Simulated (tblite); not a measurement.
# One shape, several levels: doublet C2H7FSSi+

Wanted: a comparison of 3 runs (IPEA1-xTB, GFN2-xTB, GFN1-xTB) of doublet C2H7FSSi+. 

The results are computed with tblite 0.8.0.

32 further runs of the same task are left out: 32 set aside as unsound or not needed.

**1. The system as given**

The species is C2H7FSSi+ (12 atoms), meant as a doublet with charge +1. SMILES of the parent species: `CC(F)[SiH2]S`. Geometry: relaxed at GFN2-xTB. This is one conformer, not always the lowest. That shape belongs to the parent species and isn't relaxed for this state.

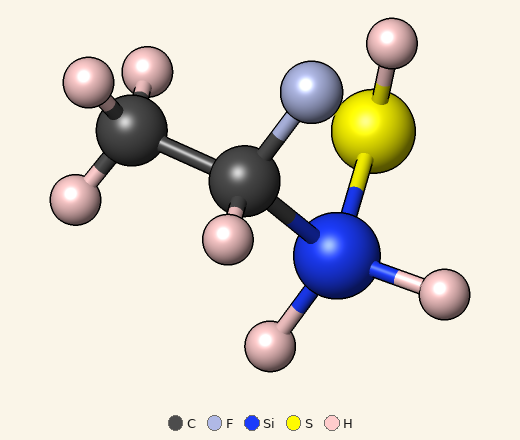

Viewed from a chosen angle; carbon dark grey, fluorine light blue, silicon blue, sulfur yellow, hydrogen pink.

**2. Energy and forces at IPEA1-xTB (run 1)**

File calc.py:

```python
import json
import numpy as np
from ase import Atom, Atoms
from tblite.ase import TBLite
from ase.units import kJ, mol as mol_
from ase.units import Debye

system = Atoms([
    Atom("C", (-0.910370, -1.071560, 0.599320)),
    Atom("C", (0.311650, -0.185900, 0.766210)),
    Atom("F", (-0.041850, 0.929410, 1.530150)),
    Atom("Si", (1.058830, 0.471320, -0.880850)),
    Atom("S", (-0.468890, 1.566640, -1.908750)),
    Atom("H", (-1.333950, -1.322080, 1.570040)),
    Atom("H", (-0.624070, -1.987840, 0.090420)),
    Atom("H", (-1.672830, -0.565630, 0.010500)),
    Atom("H", (1.071140, -0.702500, 1.362370)),
    Atom("H", (2.173170, 1.355680, -0.563280)),
    Atom("H", (1.398010, -0.645070, -1.747910)),
    Atom("H", (-0.960840, 2.157520, -0.828220)),
])
start = system.get_positions()

system.calc = TBLite(
    method="IPEA1-xTB",
    charge=1,
    multiplicity=2,
    accuracy=0.1,
    spin_polarization=1.0,
    verbosity=0,
)
print(f"E: {system.get_potential_energy() / (kJ / mol_):.6f} kJ/mol")
print(f"Dipole: {np.linalg.norm(system.get_dipole_moment()) / Debye:.4f} D")
for a, q in zip(system, system.get_charges()):
    print(f"{a.symbol}{a.index + 1} {q:+.4f}")
print("Forces (eV/angstrom):")
for a, F in zip(system, system.get_forces()):
    print(f"{a.symbol:<2} {F[0]:11.6f} {F[1]:11.6f} {F[2]:11.6f}")
json.dump(dict(energy=system.get_potential_energy(), forces=system.get_forces().tolist(), dipole=system.get_dipole_moment().tolist(), charges=system.get_charges().tolist(),
               symbols=system.get_chemical_symbols(), start=start.tolist(), final=system.positions.tolist()), open("results.json", "w"))
```

Command:

```sh
python calc.py
```

Log:

```text
E: -50920.969250 kJ/mol
Dipole: 1.8731 D
C1 -0.0421
C2 +0.1039
F3 -0.1098
Si4 +0.3865
S5 +0.0340
H6 +0.1011
H7 +0.0768
H8 +0.0755
H9 +0.1350
H10 +0.0384
H11 +0.0116
H12 +0.1890
Forces (eV/angstrom):
C     0.165258    0.227046   -0.657739
C    -1.315693    0.048537    1.944397
F     0.442967   -0.513954   -1.026167
Si    0.090076    0.751120   -1.445617
S     0.598824   -0.363206    1.144228
H     0.141378    0.088152    0.265054
H     0.065229   -0.180946   -0.073232
H    -0.232006   -0.055833    0.084781
H     0.410379    0.046410   -0.179464
H    -0.467083   -0.354819    0.038435
H    -0.044404    0.350648    0.355422
H     0.145074   -0.043156   -0.450098
```

It took 0.36 s on 1 thread of Intel Xeon at 2.50GHz (Skylake/Cascade Lake), shared host.

**3. Energy and forces at GFN2-xTB (run 2)**

File molecule.xyz:

```xyz
12

C     -0.910370    -1.071560     0.599320
C      0.311650    -0.185900     0.766210
F     -0.041850     0.929410     1.530150
Si     1.058830     0.471320    -0.880850
S     -0.468890     1.566640    -1.908750
H     -1.333950    -1.322080     1.570040
H     -0.624070    -1.987840     0.090420
H     -1.672830    -0.565630     0.010500
H      1.071140    -0.702500     1.362370
H      2.173170     1.355680    -0.563280
H      1.398010    -0.645070    -1.747910
H     -0.960840     2.157520    -0.828220
```

File calc.py:

```python
import json
import numpy as np
from tblite.interface import Calculator
from tblite.interface import symbols_to_numbers

symbols = list(map(str, np.loadtxt("molecule.xyz", skiprows=2, usecols=0, dtype=str, ndmin=1)))
numbers = np.array(symbols_to_numbers(symbols))
positions = np.loadtxt("molecule.xyz", skiprows=2, usecols=(1, 2, 3), ndmin=2) / 0.5291772

xtb = Calculator("GFN2-xTB", numbers, positions, charge=1, uhf=1)
xtb.set("verbosity", 0)
xtb.set("accuracy", 0.1)
wfn = xtb.singlepoint()

print(f"total energy: {wfn.get('energy') * 27.211386:.8f} eV")
eps = np.atleast_2d(wfn.get("orbital-energies")) * 27.211386
occ = np.atleast_2d(wfn.get("orbital-occupations"))
filled = occ.sum(axis=0) if eps.shape[0] == 1 else occ[0]
homo = np.nonzero(filled > 0.5)[0].max()
print("  MO   occupation   energy/eV")
for i in range(max(0, homo - 4), min(eps.shape[1], homo + 5)):
    print(f"{i + 1:4d} {filled[i]:10.4f} {eps[0, i]:12.4f}")
mu = wfn.get("dipole") * 2.541746
print(f"Dipole moment: {np.linalg.norm(mu):.4f} D, components " + " ".join(f"{c:.4f}" for c in mu))
q = wfn.get("charges")
g = wfn.get("gradient")
print("atom     charge      dE/dx        dE/dy        dE/dz   (Eh/bohr)")
for i, s in enumerate(symbols):
    print(f"{s:<2}{i + 1:<3} {q[i]:9.4f} {g[i, 0]:12.7f} {g[i, 1]:12.7f} {g[i, 2]:12.7f}")
print(f"gradient norm {np.linalg.norm(g):.6f} Eh/bohr")
out = {k: np.asarray(wfn.get(k)).tolist() for k in ("energy", "gradient", "charges", "dipole", "orbital-energies", "orbital-occupations")}
out.update(symbols=symbols, positions=(positions * 0.529177210903).tolist())
json.dump(out, open("results.json", "w"))
```

Command:

```sh
python calc.py
```

Log:

```text
total energy: -464.69465419 eV
  MO   occupation   energy/eV
  12     2.0000     -17.5988
  13     2.0000     -17.4966
  14     2.0000     -17.2547
  15     1.9846     -16.6549
  16     1.0154     -16.4398
  17     0.0000     -11.3277
  18     0.0000     -10.9683
  19     0.0000     -10.5583
  20     0.0000      -9.9221
Dipole moment: 3.2693 D, components 1.7738 1.1880 -2.4760
atom     charge      dE/dx        dE/dy        dE/dz   (Eh/bohr)
C 1     -0.1371   -0.0080640   -0.0046754    0.0118696
C 2      0.0632    0.0232161    0.0020944   -0.0344724
F 3     -0.1901   -0.0060797    0.0081067    0.0127695
Si4      0.5329   -0.0201673    0.0028204    0.0139184
S 5      0.0068    0.0060230   -0.0021617    0.0058114
H 6      0.1424   -0.0007971   -0.0008042   -0.0025854
H 7      0.0947    0.0007714    0.0013303   -0.0006984
H 8      0.0919    0.0036817    0.0019237   -0.0028359
H 9      0.1108   -0.0043975   -0.0016221    0.0034139
H 10     0.0519    0.0021828   -0.0026457   -0.0036384
H 11     0.0149    0.0014171    0.0015477   -0.0002009
H 12     0.2179    0.0022135   -0.0059142   -0.0033515
gradient norm 0.055305 Eh/bohr
```

Wall time 0.42 s (1 thread of Intel Xeon at 2.50GHz (Skylake/Cascade Lake), shared host).

**4. Energy and gradient at GFN1-xTB (run 3)**

File calc.py:

```python
import json
import numpy as np
from tblite.interface import Calculator

symbols = ["C", "C", "F", "Si", "S", "H", "H", "H", "H", "H", "H", "H"]
numbers = np.array([6, 6, 9, 14, 16, 1, 1, 1, 1, 1, 1, 1])
positions = np.array([  # bohr
    [-1.720350, -2.024955, 1.132551],
    [0.588933, -0.351300, 1.447927],
    [-0.079085, 1.756330, 2.891564],
    [2.000899, 0.890666, -1.664565],
    [-0.886074, 2.960521, -3.607015],
    [-2.520800, -2.498369, 2.966946],
    [-1.179321, -3.756473, 0.170869],
    [-3.161191, -1.068886, 0.019842],
    [2.024161, -1.327533, 2.574506],
    [4.106696, 2.561864, -1.064445],
    [2.641856, -1.219006, -3.303071],
    [-1.815724, 4.077122, -1.565109],
])

calculator = Calculator("GFN1-xTB", numbers, positions, charge=1, uhf=1)
calculator.set("verbosity", 0)
calculator.set("accuracy", 0.1)
wfn = calculator.singlepoint()

print(f"Total energy: {wfn.get('energy') * 27.211386:.8f} eV")
eps = np.atleast_2d(wfn.get("orbital-energies")) * 27.211386
occ = np.atleast_2d(wfn.get("orbital-occupations"))
filled = occ.sum(axis=0) if eps.shape[0] == 1 else occ[0]
homo = np.nonzero(filled > 0.5)[0].max()
print(f"HOMO {eps[0, homo]:.4f} eV")
if homo + 1 < eps.shape[1]:
    print(f"LUMO {eps[0, homo + 1]:.4f} eV, gap {eps[0, homo + 1] - eps[0, homo]:.4f} eV")
mu = wfn.get("dipole") * 2.541746
print(f"dipole: {np.linalg.norm(mu):.4f} D, components " + " ".join(f"{c:.4f}" for c in mu))
q = wfn.get("charges")
g = wfn.get("gradient")
print("atom     charge      dE/dx        dE/dy        dE/dz   (Eh/bohr)")
for i, s in enumerate(symbols):
    print(f"{s:<2}{i + 1:<3} {q[i]:9.4f} {g[i, 0]:12.7f} {g[i, 1]:12.7f} {g[i, 2]:12.7f}")
print(f"gradient norm {np.linalg.norm(g):.6f} Eh/bohr")
out = {k: np.asarray(wfn.get(k)).tolist() for k in ("energy", "gradient", "charges", "dipole", "orbital-energies", "orbital-occupations")}
out.update(symbols=symbols, positions=(positions * 0.529177210903).tolist())
json.dump(out, open("results.json", "w"))
```

Command:

```sh
python calc.py
```

Log:

```text
Total energy: -495.69379218 eV
HOMO -17.3365 eV
LUMO -10.9562 eV, gap 6.3803 eV
dipole: 1.7108 D, components 1.6383 0.1816 -0.4578
atom     charge      dE/dx        dE/dy        dE/dz   (Eh/bohr)
C 1     -0.0878   -0.0049110   -0.0054351    0.0107142
C 2      0.2167    0.0282694   -0.0010158   -0.0408812
F 3     -0.2034   -0.0090304    0.0141239    0.0207716
Si4      0.4587    0.0059401   -0.0183709    0.0298064
S 5     -0.0417   -0.0122653    0.0091484   -0.0129443
H 6      0.1246   -0.0018958   -0.0014238   -0.0040237
H 7      0.0835   -0.0001322    0.0027762    0.0007378
H 8      0.0778    0.0035076    0.0013377   -0.0017268
H 9      0.1163   -0.0090219   -0.0000567    0.0008127
H 10     0.0341    0.0005227    0.0013803   -0.0037364
H 11    -0.0087   -0.0018236    0.0010536   -0.0018349
H 12     0.2299    0.0008405   -0.0035178    0.0023046
gradient norm 0.072020 Eh/bohr
```

Wall time 0.35 s (1 thread of Intel Xeon at 2.50GHz (Skylake/Cascade Lake), shared host).

**5. All runs side by side**

| run | level | spin polarization | energy (Eh) | largest force (eV/Å) | wall time |
| --- | --- | --- | --- | --- | --- |
| 1 | IPEA1-xTB | 1 | -19.394773 | 2.348 | 0.36 s |
| 2 | GFN2-xTB | – | -17.077214 | 2.140 | 0.42 s |
| 3 | GFN1-xTB | – | -18.216411 | 2.556 | 0.35 s |

**6. Summary of results**

```
                                    quantity         value
                         run 3: total energy  -18.21641 Eh
run 3: HOMO energy (as the program lists it)     -17.34 eV
run 3: LUMO energy (as the program lists it)     -10.96 eV
             run 3: largest force on an atom    2.556 eV/Å
```

**Reading.** Force-field and semi-empirical energies have zeros of their own, so their totals don't compare. All runs together took 1.1 s, the longest 0.42 s.
